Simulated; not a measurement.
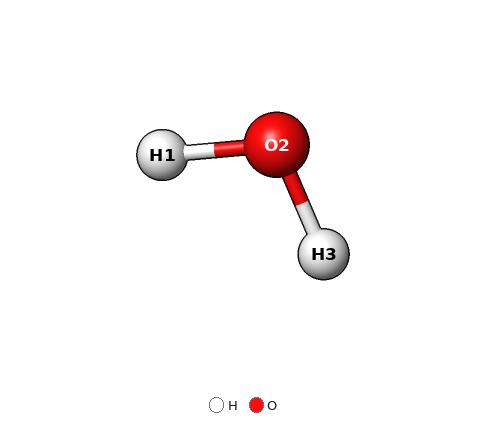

Harmonic vibrations computed with RKS PBE0-D4/def2-TZVP at a stationary point of the same level.

Minimum or transition state?

A minimum: no imaginary frequency, and the lowest mode lies at 1623 cm⁻¹.

How many vibrational modes are there, and where do they lie?

3 modes: 1623, 3851, 3959 cm⁻¹.

Run time: the PBE0-D4/def2-TZVP vibrational analysis behind this (3 atoms in its input) needed 0.5 s of wall time on 2 threads of AMD EPYC 9R45. The host was shared with other jobs. The program was a development build.
